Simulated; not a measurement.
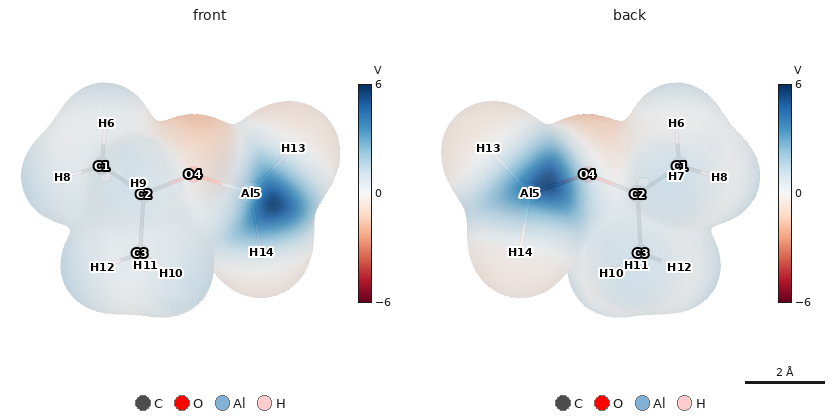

*C₃H₉AlO (SMILES CC(C)[O][AlH2]). The molecular electrostatic potential painted on the density surface at 0.004 e/bohr³, seen from the front and from behind; the colour scale runs from red (negative) to blue (positive).*

Geometry: PBE0-D4/def2-TZVP.

Theory: RKS PBE0-D4/def2-TZVPP.

```csv
atom,x (Å),y (Å),z (Å)
C,-1.2297,0.3905,1.1666
C,0.1789,0.1417,0.6617
C,0.4011,-1.3150,0.3023
O,0.4390,0.9987,-0.4188
Al,0.7947,0.9929,-2.0620
H,-1.3676,1.4475,1.3998
H,-1.9611,0.1079,0.4038
H,-1.4300,-0.1944,2.0676
H,0.8821,0.4121,1.4620
H,1.4205,-1.4803,-0.0550
H,-0.2908,-1.6287,-0.4852
H,0.2385,-1.9560,1.1721
H,0.9385,2.4179,-2.7254
H,0.9728,-0.3644,-2.8608
```

Q: Which sites attract a positive test charge, and which a negative one?

A: A positive charge is drawn to the negative regions and a negative charge to the positive ones. The most negative region (about −1.4 V) lies over O4, the most positive (about +5.3 V) over Al5. O4 is a likely acceptor of a hydrogen bond.

Time and hardware: a run of the PBE0-D4/def2-TZVPP single point behind this (14 atoms in its input) took 3.9 s on 4 threads of Arm Neoverse V1. The command was `dft run in.yaml --threads 4 --pin off --events-out ev --progress --plain --max-ram 10444MiB`. The host was shared with other jobs. The program was a development build.
